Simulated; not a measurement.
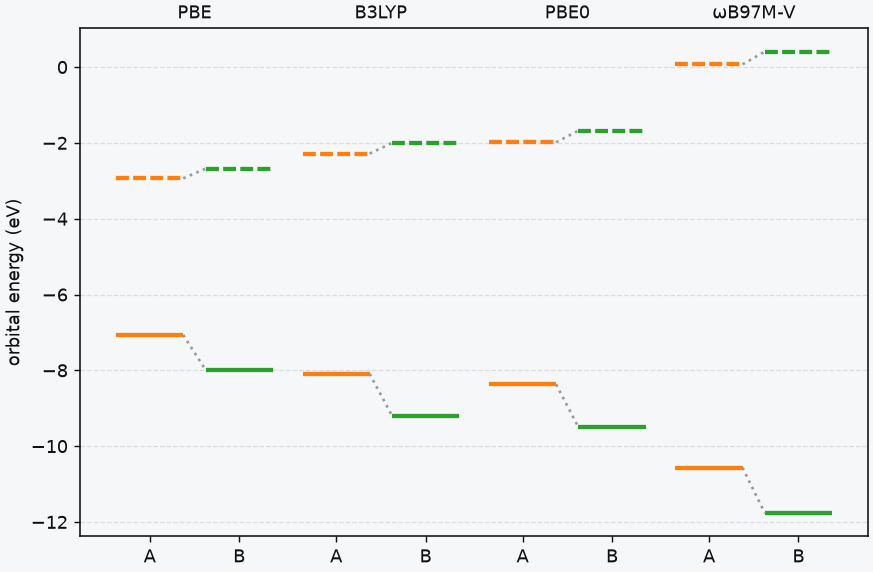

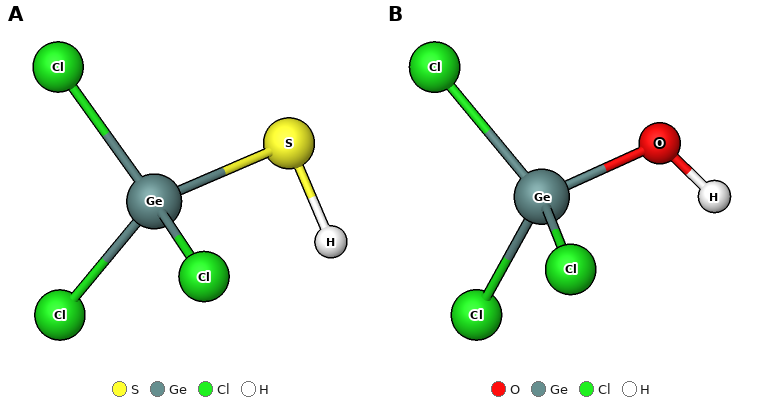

One change: A, GeHSCl₃ (SMILES [SH][Ge]([Cl])([Cl])[Cl]), becomes B, GeHOCl₃ (SMILES [OH][Ge]([Cl])([Cl])[Cl]). SH on Ge is replaced by OH. HOMO (solid) and LUMO (dashed) computed in def2-TZVPP at PBE0-D4/def2-TZVP geometries, both minima by their frequencies, gas phase. Empty levels above zero depend strongly on the basis.

Q: What does the change do to HOMO and LUMO?

A: PBE: the HOMO falls by 0.92 eV, the LUMO rises by 0.26 eV, and the separation goes from 4.13 to 5.31 eV. B3LYP: the HOMO falls by 1.11 eV, the LUMO rises by 0.28 eV, and the separation goes from 5.81 to 7.19 eV. PBE0: the HOMO falls by 1.14 eV, the LUMO rises by 0.31 eV, and the separation goes from 6.38 to 7.83 eV. ωB97M-V: the HOMO falls by 1.20 eV, the LUMO rises by 0.34 eV, and the separation goes from 10.64 to 12.18 eV.

Q: Do the functionals agree on the effect?

A: They agree on the direction for both levels; the HOMO shift lies between −1.20 and −0.92 eV and the LUMO shift between 0.26 and 0.34 eV, while the separations themselves differ by up to 6.9 eV between functionals.
